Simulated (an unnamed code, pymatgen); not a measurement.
# Diffraction from VZnGaSe4 with vacancies on the Ga site 2

Space group I-4 (no. 82), a = 5.6197 Å, c = 11.2591 Å.

| site | atom | x | y | z |
| --- | --- | --- | --- | --- |
| 8g | Se | 0.2412 | 0.2534 | 0.1314 |
| 2a | Ga | 0 | 0 | 0 |
| 2b | Zn | 1/2 | 1/2 | 0 |
| 2d | V | 1/2 | 0 | 1/4 |

A made-up structure: cell and coordinates come from a PBE relaxation of a made-up starting structure.

Simulated with pymatgen: kinematic powder X-ray diffraction, neutral independent atoms without anomalous dispersion, Lorentz-polarisation factor of an unpolarised beam without monochromator; no thermal factor. In this Laue class inequivalent planes fall at the same angle; a line is named by one strong member, which may differ between radiations.

Radiation: Cu Kα (mean) X-rays, λ = 1.54184 Å; lines of intensity 0.1 or more. Sites are counted in the order of the table. The series: vacancies on the Ga site 2. At x = 0.3 the mixed sites hold 0.7 Ga (multiplicity 2), and the other members scale with x.

Line positions don't change along the series; relative intensities do.

```csv
2θ (°),hkl,x = 0,0.05,0.3
15.74,002,3.0,2.7,1.4
17.64,101,4.0,4.0,4.8
22.37,110,5.1,4.8,3.2
27.47,112,100.0,100.0,100.0
28.60,103,2.2,2.3,2.8
31.79,004,1.7,1.9,2.6
31.85,200,3.6,3.9,5.3
35.71,202,5.2,4.9,3.7
36.64,211,2.5,2.6,3.1
39.22,114,3.2,3.1,2.3
43.28,105,0.7,0.7,0.9
43.33,213,0.9,0.9,1.1
45.62,204,45.4,45.2,44.1
45.66,220,22.9,22.8,22.2
48.51,006,1.1,1.1,0.9
48.59,222,0.7,0.7,0.4
49.32,301,0.8,0.8,1.0
```

Among lines that reach an intensity of 2 and stay in both lists, at x = 0.3 200 rises most in proportion (3.6 to 5.3) and 002 falls most (3.0 to 1.4). Each list is scaled to its own strongest line, so a change of that line moves all others; ratios of lines are what counts.

Q: Read x from I(200) = 4.43, I(002) = 2.14.

The ratio I(200)/I(002) runs 1.207 at 0, 1.433 at 0.05, 3.768 at 0.3. The sample's 2.070 interpolates to 0.145 on a logarithmic scale of the ratio; the value used was 0.15.

The same ends with neutrons of λ = 2.41 Å (isotropic B of 0.84 Å² (Se), 0.93 Å² (Ga), 0.98 Å² (Zn) and 0.98 Å² (V)), 2θ from 0° to 85°, the lines of either list (24 at most); a dash means under 0.1:

```
2θ (°)  hkl  x = 0    0.3
 24.72  002    7.3    4.9
 27.73  101    1.1    0.4
 35.30  110   11.2    8.2
 43.58  112  100.0  100.0
 45.42  103    0.1      -
 50.69  004    5.9    7.6
 50.79  200   12.1   15.6
 57.28  202   13.3   10.3
 58.85  121    0.5    0.5
 63.28  114    9.2    7.0
 70.49  213    0.7    0.4
 74.59  204   67.7   63.9
 74.67  220   34.3   32.4
 79.90  006    3.5    2.9
 80.05  222    3.7    2.4
 81.40  301    0.2    0.3
```

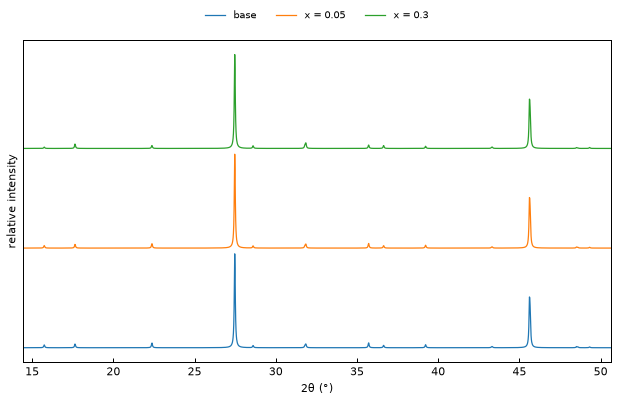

The series, stacked from the base upward.

Wall times in the study that this comes from, which may hold more runs than are used here (VZnGaSe4), all on 4 threads of Arm Neoverse V1, shared host:

| program | run | level | atoms | k-mesh | cutoff | runs | wall time |
| --- | --- | --- | --- | --- | --- | --- | --- |
| pymatgen | X-ray powder pattern | – | – | – | – | 4 | 1.5 to 1.6 s each |
| pymatgen | neutron powder pattern | – | – | – | – | 2 | 1.5 s each |
| unnamed code | cell relaxation | PBE, spin-polarised | 7 | 7×7×7 | 420 eV | 1 | 4 min |

[Logs are printed without paths, hosts, clocks, repeated set-up lines and the standing remarks that a program may print on its own settings, such as how far it seeks lower states.]

[A formula made up here can match a known compound.]
